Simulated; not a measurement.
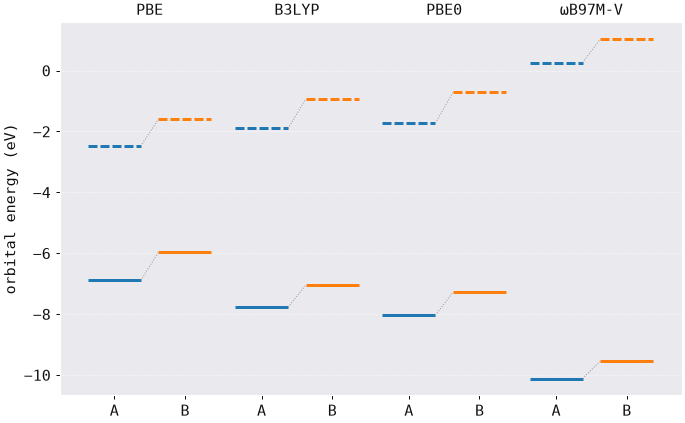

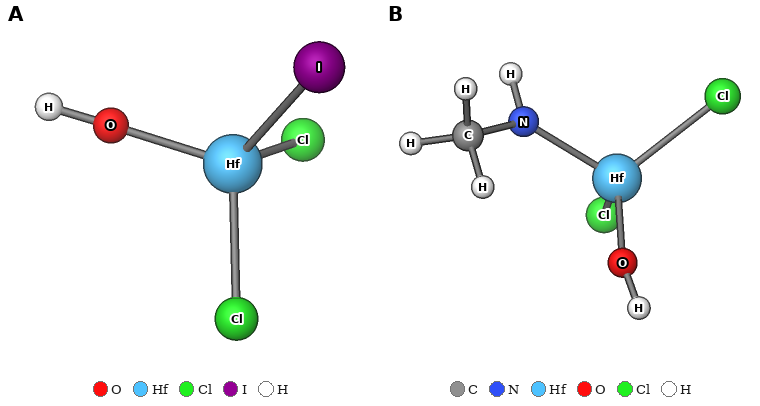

One change: A, HfHOICl₂ (SMILES [OH][Hf]([Cl])([Cl])[I]), becomes B, CH₅Cl₂HfNO (SMILES C[NH][Hf]([OH])([Cl])[Cl]). I on Hf is replaced by CH₄N (bound through N). HOMO (solid) and LUMO (dashed) computed in def2-TZVPP at PBE0-D4/def2-TZVP geometries, both minima by their frequencies, gas phase. Empty levels above zero depend strongly on the basis.

> What does the change do to HOMO and LUMO?

PBE: the HOMO rises by 0.93 eV, the LUMO rises by 0.89 eV, and the separation goes from 4.41 to 4.37 eV. B3LYP: the HOMO rises by 0.73 eV, the LUMO rises by 0.97 eV, and the separation goes from 5.87 to 6.12 eV. PBE0: the HOMO rises by 0.76 eV, the LUMO rises by 1.01 eV, and the separation goes from 6.32 to 6.56 eV. ωB97M-V: the HOMO rises by 0.57 eV, the LUMO rises by 0.77 eV, and the separation goes from 10.38 to 10.58 eV.

> Do the functionals agree on the effect?

They agree on the direction for both levels; the HOMO shift lies between 0.57 and 0.93 eV and the LUMO shift between 0.77 and 1.01 eV, while the separations themselves differ by up to 6.2 eV between functionals.

Note: core potentials past krypton; spin-orbit coupling is left out, and with I and Hf it can shift these values; one conformer of each flexible molecule.
